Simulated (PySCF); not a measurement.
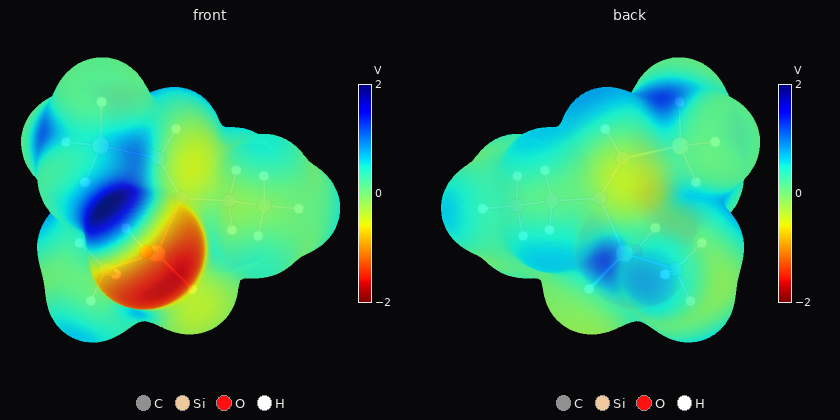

Figure. C₅H₁₄OSi₂. The molecular electrostatic potential painted on the density surface at 0.002 e/bohr³, seen from the front and from behind; the colour scale runs from red (negative) to blue (positive).

Geometry: PBE0-D3(BJ)/def2-SVP.

All numbers below come from PySCF 2.14.0, PBE0/pcSseg-1, SCF density, gas phase, non-relativistic.

| atom | x (Å) | y (Å) | z (Å) |
| --- | --- | --- | --- |
| C | 2.7478 | -0.4013 | -0.1450 |
| C | 1.7228 | -0.2953 | -1.2716 |
| C | 0.3703 | 0.1529 | -0.7724 |
| C | -0.0731 | 1.4022 | -1.0261 |
| Si | -1.6618 | 2.2128 | -0.4715 |
| Si | -0.6287 | -1.1425 | 0.1977 |
| C | -2.2120 | -1.5211 | -0.7298 |
| O | -0.8897 | -0.7012 | 1.7879 |
| H | 2.9084 | 0.5788 | 0.3292 |
| H | 3.7159 | -0.7628 | -0.5236 |
| H | 2.4147 | -1.0980 | 0.6404 |
| H | 1.6278 | -1.2806 | -1.7632 |
| H | 2.0840 | 0.4066 | -2.0426 |
| H | 0.5845 | 2.0524 | -1.6277 |
| H | -2.6722 | 2.2901 | -1.5727 |
| H | -2.2920 | 1.4619 | 0.6618 |
| H | -1.3830 | 3.6035 | -0.0007 |
| H | 0.1999 | -2.3786 | 0.2839 |
| H | -2.8138 | -2.2666 | -0.1870 |
| H | -1.9666 | -1.9349 | -1.7214 |
| H | -2.8353 | -0.6275 | -0.8880 |
| H | -1.3388 | 0.1395 | 1.9189 |

Where is the surface potential most negative and most positive?

The most negative region (about −1.6 V, or −37 kcal/mol for a unit charge) lies over O8, the most positive (about +1.9 V, or +44 kcal/mol for a unit charge) over H22. O8 is a likely acceptor of a hydrogen bond.

Time and hardware: the PBE0/pcSseg-1 NMR shielding run behind this (22 atoms in its input) took 98 s of wall time on one thread of Arm Neoverse N1, with a peak memory of 1 GiB. The host was shared with other jobs, which can slow a run.
